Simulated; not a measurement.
# H on Pt(111): change of the work function, part 2 of 5

Wanted: Δφ(θ) for H/Pt(111), starting from the hcp site.

Plane-wave DFT, PBE, built-in PAW (the session's first sound run).

So far, work function, upper face (eV): step 2 (the clean slab) 5.70.

**3. Adsorbate added, k-mesh 4×4×1, coverage 0.111 ML**

System of this step: HPt36 (H/Pt(111)). The cell holds 37 atoms: 36 Pt and 1 H. Cell: a = 8.316 Å, b = 8.316 Å, c = 25.405 Å, α = 90.0°, β = 90.0°, γ = 60.0°. Vacuum lies along c.

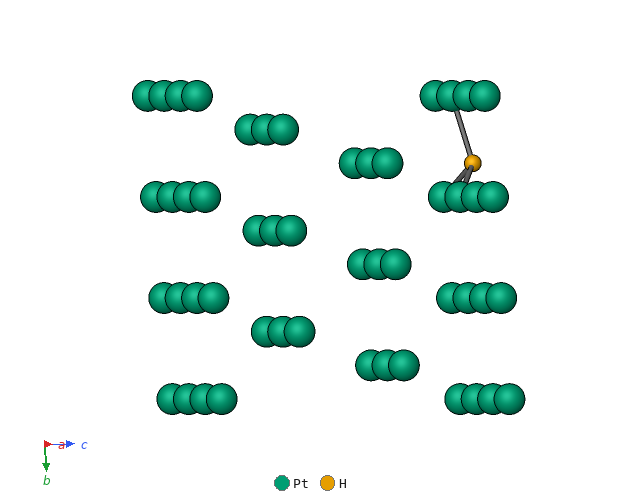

The cell of this step (platinum teal, hydrogen orange). Bonds to atoms that aren't drawn are left out. Some periodic images of atoms are drawn too.

The clean slab as it ended is repeated in the plane and the adsorbate is set on one face; the cell's size fixes the coverage, and the k-mesh shrinks with it to keep the sampling density about even. Adsorbate and upper layers relax, since the dipole depends on the height.

Contents of input.yaml:

```yaml
crystal:
  lattice:
    - [8.3155757468, 1.0e-10, 0.0]
    - [4.1577878733, 7.2014998438, 0.0]
    - [0.0, 0.0, 25.4054934536]
  atoms:
    - { symbol: Pt, position: [0.0, 0.0, 0.3542540914] }
    - { symbol: Pt, position: [0.1111111111, 0.1111111111, 0.4433377008] }
    - { symbol: Pt, position: [0.2222222222, 0.2222222222, 0.5341353662] }
    - { symbol: Pt, position: [0.0, 0.0, 0.6260651257] }
    - { symbol: Pt, position: [0.0, 0.3333333333, 0.3542540914] }
    - { symbol: Pt, position: [0.1111111111, 0.4444444444, 0.4433377008] }
    - { symbol: Pt, position: [0.2222222222, 0.5555555556, 0.5341353662] }
    - { symbol: Pt, position: [0.0, 0.3333333333, 0.6260651257] }
    - { symbol: Pt, position: [0.0, 0.6666666667, 0.3542540914] }
    - { symbol: Pt, position: [0.1111111111, 0.7777777778, 0.4433377008] }
    - { symbol: Pt, position: [0.2222222222, 0.8888888889, 0.5341353662] }
    - { symbol: Pt, position: [0.0, 0.6666666667, 0.6260651257] }
    - { symbol: Pt, position: [0.3333333333, 0.0, 0.3542540914] }
    - { symbol: Pt, position: [0.4444444444, 0.1111111111, 0.4433377008] }
    - { symbol: Pt, position: [0.5555555556, 0.2222222222, 0.5341353662] }
    - { symbol: Pt, position: [0.3333333333, 0.0, 0.6260651257] }
    - { symbol: Pt, position: [0.3333333333, 0.3333333333, 0.3542540914] }
    - { symbol: Pt, position: [0.4444444444, 0.4444444444, 0.4433377008] }
    - { symbol: Pt, position: [0.5555555556, 0.5555555556, 0.5341353662] }
    - { symbol: Pt, position: [0.3333333333, 0.3333333333, 0.6260651257] }
    - { symbol: Pt, position: [0.3333333333, 0.6666666667, 0.3542540914] }
    - { symbol: Pt, position: [0.4444444444, 0.7777777778, 0.4433377008] }
    - { symbol: Pt, position: [0.5555555556, 0.8888888889, 0.5341353662] }
    - { symbol: Pt, position: [0.3333333333, 0.6666666667, 0.6260651257] }
    - { symbol: Pt, position: [0.6666666667, 0.0, 0.3542540914] }
    - { symbol: Pt, position: [0.7777777778, 0.1111111111, 0.4433377008] }
    - { symbol: Pt, position: [0.8888888889, 0.2222222222, 0.5341353662] }
    - { symbol: Pt, position: [0.6666666667, 0.0, 0.6260651257] }
    - { symbol: Pt, position: [0.6666666667, 0.3333333333, 0.3542540914] }
    - { symbol: Pt, position: [0.7777777778, 0.4444444444, 0.4433377008] }
    - { symbol: Pt, position: [0.8888888889, 0.5555555556, 0.5341353662] }
    - { symbol: Pt, position: [0.6666666667, 0.3333333333, 0.6260651257] }
    - { symbol: Pt, position: [0.6666666667, 0.6666666667, 0.3542540914] }
    - { symbol: Pt, position: [0.7777777778, 0.7777777778, 0.4433377008] }
    - { symbol: Pt, position: [0.8888888889, 0.8888888889, 0.5341353662] }
    - { symbol: Pt, position: [0.6666666667, 0.6666666667, 0.6260651257] }
    - { symbol: H, position: [0.2222222222, 0.2222222222, 0.6457459086] }
kpoints:
  mp_grid: { grid: [4, 4, 1] }
hamiltonian:
  xc: pbe
scf:
  occupations: { method: fermi_dirac, width: 0.1 }
  convergence: { dr2_threshold: 1.0e-08 }
efield:
  axis: 3
  dipole_correction: true
  ramp_position: 0.97
  ramp_width: 0.06
relax:
  f_tol: 0.02
  max_steps: 60
  constraints:
    - { sites: [0, 1, 4, 5, 8, 9, 12, 13, 16, 17, 20, 21, 24, 25, 28, 29, 32, 33] }
output:
  bader: true
  write_potential: true
  write_density: true
  volumetric_format: npy
```

Started as:

```console
$ dft run input.yaml --threads 4 --pin off --max-ram 12288MiB --backend cpu --events-out ev --progress --plain --runs-dir out
```

Numbers of over 12 decimals in the logs are rounded to 6 here.

Log:

```text
[...]
Crystal: 37 atoms, lattice volume = 1521.398 Å³
Basis set: ecut = 420 eV, 29713 PW (Γ), exchange–correlation on 120×120×360 points (8 copies of the dense FFT grid, shifted against one another)
Bands: 390, of which v1, the nominal top of the filled ones, is band 325 counted from 1 (324 counted from 0)
Symmetry: 6 space group operations
[...]
k-points: 4 of 16 (time reversal used)
[...]
SCF iter   1: F=—  HF=-450834.897903 eV  |F-HF|=—  |Δ(HF+E_count)|=         —  Δρ=5.18e-3  dr2=2.51e0  ethr=1.77e-3  p=-0.028 e·Å  D=-3.29e-3 V/Å  ΔV_dip=0.08 eV  dr2_dipole=4.25e-1  V_vac-E_F(+/−)=5.31/5.23 eV  ⟨swp⟩=7.2  Hψ=6674  notcnv=0  defer=55
[...]
SCF iter  12: F=-450834.853441 eV  HF=-450834.853441 eV  |F-HF|=1.25e-8  |Δ(HF+E_count)|=   5.70e-8  Δρ=4.26e-7  dr2=7.92e-9  ethr=1.54e-12  p=0.002 e·Å  D=1.92e-4 V/Å  ΔV_dip=-0.00 eV  dr2_dipole=3.41e-10  V_vac-E_F(+/−)=5.66/5.66 eV  ⟨swp⟩=8.0  Hψ=11049  notcnv=0
SCF 1 converged in 12 iterations: F = -450834.853441 eV  dr2 = 7.92e-9
[...]
relax step   1: F+E_penalty+E_count = -450834.85344071 eV  Δ(F+E_penalty+E_count) = +0.000e0 eV  max|allowed force component| = 1.927e0 eV/Å  Δτ_max = 0.0000 Å  (12 SCF iters, accepted)
[...]
SCF iter  11: F=-450835.221518 eV  HF=-450835.221518 eV  |F-HF|=1.85e-8  |Δ(HF+E_count)|=   4.80e-8  Δρ=4.19e-7  dr2=5.23e-9  ethr=1.54e-12  p=-0.003 e·Å  D=-3.03e-4 V/Å  ΔV_dip=0.01 eV  dr2_dipole=1.83e-11  V_vac-E_F(+/−)=5.66/5.66 eV  ⟨swp⟩=9.0  Hψ=9879  notcnv=0
SCF 2 converged in 11 iterations: F = -450835.221518 eV  dr2 = 5.23e-9
[...]
relax step   2: F+E_penalty+E_count = -450835.22151773 eV  Δ(F+E_penalty+E_count) = -3.681e-1 eV  max|allowed force component| = 5.782e-1 eV/Å  Δτ_max = 0.1947 Å  (11 SCF iters, accepted)
SCF iter   1: F=—  HF=-450835.335904 eV  |F-HF|=—  |Δ(HF+E_count)|=         —  Δρ=2.12e-3  dr2=6.68e-2  ethr=8.81e-5  p=-0.003 e·Å  D=-3.03e-4 V/Å  ΔV_dip=0.01 eV  dr2_dipole=4.49e-3  V_vac-E_F(+/−)=5.67/5.66 eV  ⟨swp⟩=4.5  Hψ=4127  notcnv=0  defer=124
[...]
SCF iter  11: F=-450835.326522 eV  HF=-450835.326522 eV  |F-HF|=8.50e-9  |Δ(HF+E_count)|=   2.96e-8  Δρ=4.01e-7  dr2=6.19e-9  ethr=1.54e-12  p=-0.001 e·Å  D=-9.15e-5 V/Å  ΔV_dip=0.00 eV  dr2_dipole=5.00e-11  V_vac-E_F(+/−)=5.66/5.66 eV  ⟨swp⟩=9.5  Hψ=10291  notcnv=0
SCF 3 converged in 11 iterations: F = -450835.326522 eV  dr2 = 6.19e-9
relax step   3: F+E_penalty+E_count = -450835.32652208 eV  Δ(F+E_penalty+E_count) = -1.050e-1 eV  max|allowed force component| = 2.085e-1 eV/Å  Δτ_max = 0.1948 Å  (11 SCF iters, accepted)
[...]
relax step   4: F+E_penalty+E_count = -450835.33624089 eV  Δ(F+E_penalty+E_count) = -9.719e-3 eV  max|allowed force component| = 2.030e-2 eV/Å  Δτ_max = 0.0623 Å  (10 SCF iters, accepted)
SCF iter   1: F=—  HF=-450835.340059 eV  |F-HF|=—  |Δ(HF+E_count)|=         —  Δρ=2.78e-4  dr2=1.45e-3  ethr=2.84e-7  p=0.000 e·Å  D=2.15e-5 V/Å  ΔV_dip=-0.00 eV  dr2_dipole=4.47e-5  V_vac-E_F(+/−)=5.66/5.66 eV  ⟨swp⟩=3.2  Hψ=3399  notcnv=0  defer=135
[...]
SCF iter   8: F=-450835.336463 eV  HF=-450835.336463 eV  |F-HF|=1.19e-8  |Δ(HF+E_count)|=   3.14e-8  Δρ=3.32e-7  dr2=5.07e-9  ethr=1.54e-12  p=0.000 e·Å  D=1.48e-5 V/Å  ΔV_dip=-0.00 eV  dr2_dipole=4.79e-12  V_vac-E_F(+/−)=5.66/5.66 eV  ⟨swp⟩=9.0  Hψ=9641  notcnv=0
SCF 5 converged in 8 iterations: F = -450835.336463 eV  dr2 = 5.07e-9
relax step   5: F+E_penalty+E_count = -450835.33646253 eV  Δ(F+E_penalty+E_count) = -2.216e-4 eV  max|allowed force component| = 6.566e-3 eV/Å  Δτ_max = 0.0044 Å  (8 SCF iters, accepted)
NSCF: frozen V_eff on 4 k-points
[...]
WARN: The output density's exchange-correlation potential varies sharply where the density is thin. Do not read a vacuum level from v_tot or v_xc, or from such a field of the output density. On a cell that repeats whose density bears no net charge and no dipole along the vacuum's axis use v_es (v_loc + v_h of the components); under efield.dipole_correction with no amplitude use v_es + v_field, which holds any externa [...]
SCF converged after 8 iterations
Free energy (F): -450835.336463 eV
[...]
Internal energy: -450833.413869 eV  (E = F + TS)
E sigma→0 (E₀):  -450834.375166 eV
Entropy (-TS):   -1.922594 eV (-51.962 meV/atom)
Fermi energy:    4.680032 eV
Dipole field:    D = 0.000014 V/Å  (p = 0.000115 e·Å, saw-weighted, corrected)
Work function:   Φ+ = 5.6573 eV   Φ− = 5.6576 eV
[...]
--- Forces (eV/Å), atoms counted from 1 ---
  atom   1  Pt     0.00382768     0.00220991    -0.47345043
  atom   2  Pt     0.00165617     0.00095619     0.51664843
  atom   3  Pt     0.00000000     0.00000000     0.00069387
  atom   4  Pt     0.00277417     0.00160167     0.00205232
  atom   5  Pt    -0.00073021     0.00042159    -0.48046878
  atom   6  Pt     0.00000000    -0.00191238     0.51664843
  atom   7  Pt    -0.00080719    -0.00052948    -0.00018285
  atom   8  Pt    -0.00071824     0.00041467    -0.00656582
  atom   9  Pt     0.00000000    -0.00441982    -0.47345043
  atom  10  Pt     0.00441103    -0.00254671     0.42221453
  atom  11  Pt     0.00005495     0.00096379    -0.00018285
  atom  12  Pt     0.00000000    -0.00320333     0.00205232
  atom  13  Pt     0.00000000    -0.00084317    -0.48046878
  atom  14  Pt    -0.00165617     0.00095619     0.51664843
  atom  15  Pt    -0.00086214    -0.00043431    -0.00018285
  atom  16  Pt     0.00000000    -0.00082935    -0.00656582
  atom  17  Pt     0.00073021     0.00042159    -0.48046878
  atom  18  Pt    -0.01223202    -0.00706216     0.49458442
  atom  19  Pt     0.00000000    -0.00000000    -0.00108196
  atom  20  Pt     0.00071824     0.00041467    -0.00656582
  atom  21  Pt    -0.00335473     0.00193685    -0.48033322
  atom  22  Pt    -0.00000000     0.01412432     0.49458442
  atom  23  Pt    -0.00005495     0.00096379    -0.00018285
  atom  24  Pt    -0.00120220     0.00069409     0.00448664
  atom  25  Pt    -0.00382768     0.00220991    -0.47345043
  atom  26  Pt    -0.00000000     0.00509342     0.42221453
  atom  27  Pt     0.00086214    -0.00043431    -0.00018285
  atom  28  Pt    -0.00277417     0.00160167     0.00205232
  atom  29  Pt     0.00000000    -0.00387371    -0.48033322
  atom  30  Pt     0.01223202    -0.00706216     0.49458442
  atom  31  Pt     0.00080719    -0.00052948    -0.00018285
  atom  32  Pt     0.00000000    -0.00138818     0.00448664
  atom  33  Pt     0.00335473     0.00193685    -0.48033322
  atom  34  Pt    -0.00441103    -0.00254671     0.42221453
  atom  35  Pt     0.00000000     0.00000000    -0.00132291
  atom  36  Pt     0.00120220     0.00069409     0.00448664
  atom  37  H      0.00000000     0.00000000     0.00530585
  max |Σ_I F_I| component: 2.01e-6 eV/Å
--- Band table (eV) ---
  k-point 0: bands = [... 321 lower, 4.2923, 4.2993, 4.3247, 4.3323, 4.3323, 4.3525, 4.3525, 4.3748, ... 61 higher]
  k-point 1: bands = [... 321 lower, 4.5308, 4.5520, 4.5524, 4.5743, 4.6445, 4.6946, 4.7480, 4.7506, ... 61 higher]
  k-point 2: bands = [... 321 lower, 4.6722, 4.6769, 4.6824, 4.6851, 4.6939, 4.8559, 4.9798, 4.9814, ... 61 higher]
  k-point 3: bands = [... 321 lower, 4.5685, 4.7128, 4.7710, 4.7787, 4.7830, 4.7966, 4.8395, 4.8494, ... 61 higher]
--- Relaxed structure (5 steps of the walk, 5 accepted, 0 SCFs on fresh bases) ---
  F+E_penalty+E_count = -450835.33646253 eV   max|allowed force component| = 6.566e-3 eV/Å
  atoms:
    - { symbol: Pt, position: [-1.1111107654569524e-11, -1.1111107654569527e-11, 0.354254] }
    - { symbol: Pt, position: [0.111111, 0.111111, 0.443338] }
    - { symbol: Pt, position: [0.222222, 0.222222, 0.534808] }
    - { symbol: Pt, position: [-0.00079204, -0.00079204, 0.625872] }
    - { symbol: Pt, position: [2.2222196305321518e-11, 0.333333, 0.354254] }
    - { symbol: Pt, position: [0.111111, 0.444444, 0.443338] }
    - { symbol: Pt, position: [0.222452, 0.554934, 0.534291] }
    - { symbol: Pt, position: [-0.00432588, 0.335496, 0.628351] }
    - { symbol: Pt, position: [-1.1111167541599798e-11, 0.666667, 0.354254] }
    - { symbol: Pt, position: [0.111111, 0.777778, 0.443338] }
    - { symbol: Pt, position: [0.222452, 0.889281, 0.534291] }
    - { symbol: Pt, position: [-0.00079204, 0.668251, 0.625872] }
    - { symbol: Pt, position: [0.333333, 2.2222228436776165e-11, 0.354254] }
    - { symbol: Pt, position: [0.444444, 0.111111, 0.443338] }
    - { symbol: Pt, position: [0.554934, 0.222452, 0.534291] }
    - { symbol: Pt, position: [0.335496, -0.00432588, 0.628351] }
    - { symbol: Pt, position: [0.333333, 0.333333, 0.354254] }
    - { symbol: Pt, position: [0.444444, 0.444444, 0.443338] }
    - { symbol: Pt, position: [0.555556, 0.555556, 0.533972] }
    - { symbol: Pt, position: [0.335496, 0.335496, 0.628351] }
    - { symbol: Pt, position: [0.333333, 0.666667, 0.354254] }
    - { symbol: Pt, position: [0.444444, 0.777778, 0.443338] }
    - { symbol: Pt, position: [0.554934, 0.889281, 0.534291] }
    - { symbol: Pt, position: [0.333078, 0.666794, 0.626007] }
    - { symbol: Pt, position: [0.666667, -1.1111107654569527e-11, 0.354254] }
    - { symbol: Pt, position: [0.777778, 0.111111, 0.443338] }
    - { symbol: Pt, position: [0.889281, 0.222452, 0.534291] }
    - { symbol: Pt, position: [0.668251, -0.00079204, 0.625872] }
    - { symbol: Pt, position: [0.666667, 0.333333, 0.354254] }
    - { symbol: Pt, position: [0.777778, 0.444444, 0.443338] }
    - { symbol: Pt, position: [0.889281, 0.554934, 0.534291] }
    - { symbol: Pt, position: [0.666794, 0.333078, 0.626007] }
    - { symbol: Pt, position: [0.666667, 0.666667, 0.354254] }
    - { symbol: Pt, position: [0.777778, 0.777778, 0.443338] }
    - { symbol: Pt, position: [0.888889, 0.888889, 0.533702] }
    - { symbol: Pt, position: [0.666794, 0.666794, 0.626007] }
    - { symbol: H, position: [0.222222, 0.222222, 0.663423] }
--- Bader charges: 37 sites ---
  site symbol  charge [e]  shift [e]
     0     Pt     -0.0411     0.0000
     1     Pt      0.0481     0.0000
     2     Pt      0.0335     0.0000
     3     Pt     -0.0407     0.0000
     4     Pt     -0.0426     0.0000
     5     Pt      0.0481     0.0000
     6     Pt      0.0331     0.0000
     7     Pt     -0.0236     0.0002
     8     Pt     -0.0411     0.0000
     9     Pt      0.0483     0.0000
    10     Pt      0.0331     0.0000
    11     Pt     -0.0408     0.0000
    12     Pt     -0.0426     0.0000
    13     Pt      0.0482     0.0000
    14     Pt      0.0331     0.0000
    15     Pt     -0.0236     0.0002
    16     Pt     -0.0426     0.0000
    17     Pt      0.0478     0.0000
    18     Pt      0.0397     0.0000
    19     Pt     -0.0236     0.0002
    20     Pt     -0.0431     0.0000
    21     Pt      0.0478     0.0000
    22     Pt      0.0331     0.0000
    23     Pt     -0.0475     0.0000
    24     Pt     -0.0411     0.0000
    25     Pt      0.0483     0.0000
    26     Pt      0.0331     0.0000
    27     Pt     -0.0408     0.0000
    28     Pt     -0.0431     0.0000
    29     Pt      0.0478     0.0000
    30     Pt      0.0331     0.0000
    31     Pt     -0.0475     0.0000
    32     Pt     -0.0431     0.0000
    33     Pt      0.0483     0.0000
    34     Pt      0.0395     0.0000
    35     Pt     -0.0475     0.0000
    36      H     -0.0284     0.0006
  estimated error of the sums over rays = 3.5e-4 e
```

It took 14 min on 4 threads of Arm Neoverse V1, shared host; peak memory 9.8 GiB.

Step by step:

```
step  energy less that of the first step (eV)  largest force component (eV/Å)
   1                                   0.0000                          1.9270
   2                                  -0.3681                          0.5782
   3                                  -0.4731                          0.2085
   4                                  -0.4828                          0.0203
   5                                  -0.4830                          0.0066
```

Forces are held to the 6 operations that the run works with; a distortion that breaks them can't arise in this run.

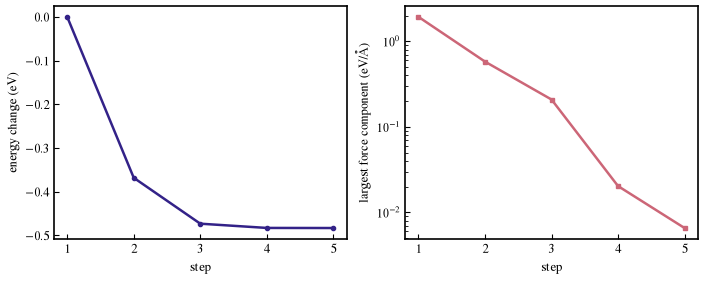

Energy and largest force along the relaxation.

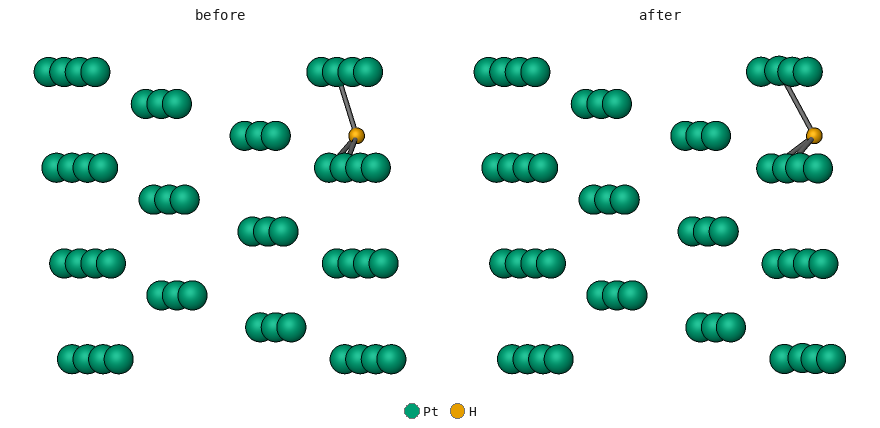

The structure before and after the relaxation, drawn at the same scale. Bonds to atoms that aren't drawn are left out.

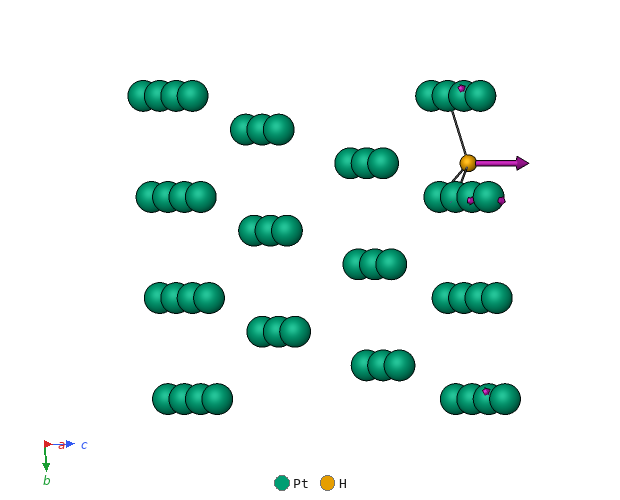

Displacements in the relaxation, exaggerated; the longest in the cell stands for 0.45 Å. Bonds to atoms that aren't drawn are left out. Some periodic images of atoms are drawn too.

The atoms that moved most (Å):

```
atom      dx      dy      dz  length
 H37   0.000   0.000   0.449   0.449
Pt20   0.027   0.016   0.058   0.066
Pt16   0.000  -0.031   0.058   0.066
 Pt8  -0.027   0.016   0.058   0.066
 Pt3   0.000   0.000   0.017   0.017
Pt28   0.010  -0.006  -0.005   0.012
Pt12   0.000   0.011  -0.005   0.012
 Pt4  -0.010  -0.006  -0.005   0.012
```

Final coordinates:

```cif
data_structure
_symmetry_space_group_name_H-M 'P 1'
_symmetry_Int_Tables_number 1
_cell_length_a 8.3156
_cell_length_b 8.3156
_cell_length_c 25.4055
_cell_angle_alpha 90.000
_cell_angle_beta 90.000
_cell_angle_gamma 60.000
_cell_volume 1521.40
loop_
_atom_site_label
_atom_site_type_symbol
_atom_site_fract_x
_atom_site_fract_y
_atom_site_fract_z
_atom_site_occupancy
Pt1 Pt 0.00000 0.00000 0.35425 1
Pt2 Pt 0.11111 0.11111 0.44334 1
Pt3 Pt 0.22222 0.22222 0.53481 1
Pt4 Pt 0.99921 0.99921 0.62587 1
Pt5 Pt 0.00000 0.33333 0.35425 1
Pt6 Pt 0.11111 0.44444 0.44334 1
Pt7 Pt 0.22245 0.55493 0.53429 1
Pt8 Pt 0.99567 0.33550 0.62835 1
Pt9 Pt 0.00000 0.66667 0.35425 1
Pt10 Pt 0.11111 0.77778 0.44334 1
Pt11 Pt 0.22245 0.88928 0.53429 1
Pt12 Pt 0.99921 0.66825 0.62587 1
Pt13 Pt 0.33333 0.00000 0.35425 1
Pt14 Pt 0.44444 0.11111 0.44334 1
Pt15 Pt 0.55493 0.22245 0.53429 1
Pt16 Pt 0.33550 0.99567 0.62835 1
Pt17 Pt 0.33333 0.33333 0.35425 1
Pt18 Pt 0.44444 0.44444 0.44334 1
Pt19 Pt 0.55556 0.55556 0.53397 1
Pt20 Pt 0.33550 0.33550 0.62835 1
Pt21 Pt 0.33333 0.66667 0.35425 1
Pt22 Pt 0.44444 0.77778 0.44334 1
Pt23 Pt 0.55493 0.88928 0.53429 1
Pt24 Pt 0.33308 0.66679 0.62601 1
Pt25 Pt 0.66667 0.00000 0.35425 1
Pt26 Pt 0.77778 0.11111 0.44334 1
Pt27 Pt 0.88928 0.22245 0.53429 1
Pt28 Pt 0.66825 0.99921 0.62587 1
Pt29 Pt 0.66667 0.33333 0.35425 1
Pt30 Pt 0.77778 0.44444 0.44334 1
Pt31 Pt 0.88928 0.55493 0.53429 1
Pt32 Pt 0.66679 0.33308 0.62601 1
Pt33 Pt 0.66667 0.66667 0.35425 1
Pt34 Pt 0.77778 0.77778 0.44334 1
Pt35 Pt 0.88889 0.88889 0.53370 1
Pt36 Pt 0.66679 0.66679 0.62601 1
H37 H 0.22222 0.22222 0.66342 1
```

This step gave:

| Item | Value |
| --- | --- |
| energy at zero smearing | -450834.3752 eV |
| work function, upper face | 5.657 eV |
| dipole along the normal | 1.15e-4 e·Å |

Running mean over 2.263 Å of the planar mean; the ramp of the sawtooth is left out. Table of electron's electrostatic potential energy less the Fermi level by z:

```
z (Å)  electron's electrostatic potential energy less the Fermi level (eV)
    4                                                                 5.66
    6                                                                 5.60
    8                                                                -4.98
   10                                                                -12.1
   12                                                                -11.8
   14                                                                -11.7
   16                                                                -11.5
   18                                                                 4.73
   20                                                                 5.65
   22                                                                 5.66
```

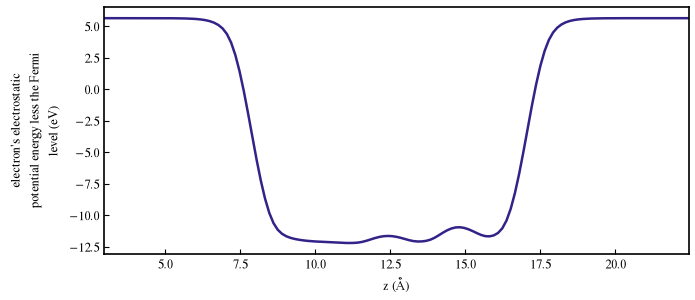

Electron's electrostatic potential energy less the Fermi level against z.

The relaxation took 5 steps and lowered the energy by 0.48 eV; the largest force on the free atoms ends at 0.0066 eV/Å.

The covered face has 5.66 eV, -0.05 eV against the clean one; the bare back face has moved by -0.01 eV, a measure of how thin the slab is.

(Continued in part 3 of 5.)

[Logs are printed without paths, hosts, clocks, repeated set-up lines and the standing remarks that a program may print on its own settings, such as how far it seeks lower states.]

[Hosts, paths, dates, database ids (printed as entryN), source tags and the programs' standing remarks are cut or masked in the printed files.]

[Maps of the electrostatic potential energy from the program leave out the sawtooth potential of an applied field or a dipole correction, so their vacuum need not be flat; planar profiles and work functions include it.]
